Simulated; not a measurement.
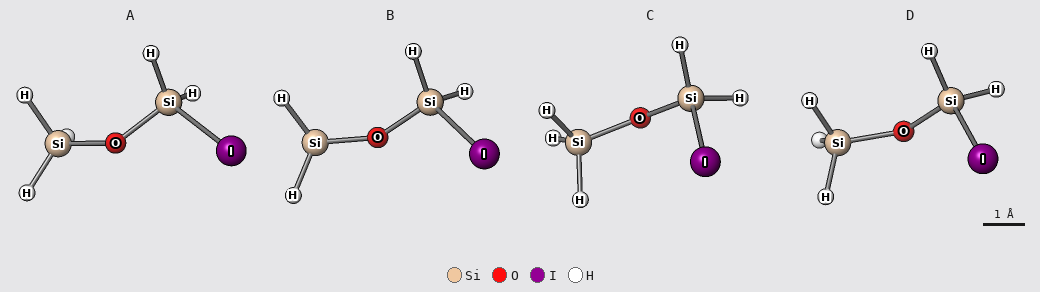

4 geometries from one relaxation of Si$_{2}$H$_{5}$OI, in shuffled order. Style: ball-and-stick. Shown from a free direction.

The run was meant to prepare an end point of a later path (torsion) calculation, from a guessed geometry; whether the relaxed structure still is that end point isn't judged here.

These are results of an electronic-structure code, RKS r2SCAN/def2-mTZVP, not measurements. Settings: no spin polarisation; force threshold 0.015 eV/Å; at most 40 steps.

**Order the frames from highest to lowest energy.**

A, B, D, C. They are steps 0, 10, 16, 28, at +5.80 kcal/mol, +1.43 kcal/mol, +0.43 kcal/mol relative to the last. The I atom moves most after the best rigid fit: 1.18 Å. By element the largest moves are I 1.18 Å, O 1.11 Å, H 0.87 Å, Si 0.21 Å. Among the contacts that change: H–Si 1.425 → 1.481 Å, O–Si 1.610 → 1.657 Å, H–Si 1.527 → 1.487 Å, O–Si 1.669 → 1.631 Å. Bond angles that change, for instance: O–Si–I 105.7° → 110.7°, O–Si–H 114.4° → 110.2°, H–Si–H 105.9° → 109.9°. Among other motions, groups turn about O–Si by about 135°, O–Si by about 105°. After 25 accepted moves (28 points after the start) the energy has fallen by 5.80 kcal/mol. The largest force component goes from 2 to 0.013 eV/Å. The line search rejected the trial steps at points 12, 17, 24 of the run, counted from 0. The forces were under the threshold at step 5 (counted from 0), but the run went on from there.

Timing: the r2SCAN/def2-mTZVP relaxation behind this (9 atoms in its input) took 81 s of wall time on 2 threads of Intel Xeon Platinum 8488C (Sapphire Rapids), with a peak memory of 0.2 GiB. Command: `dft run input.yaml --threads 2 --pin off --max-ram 3072MiB --backend cpu --events-out ev --progress --plain --runs-dir out`. The host was shared, so the time is rough. The program was a development build.
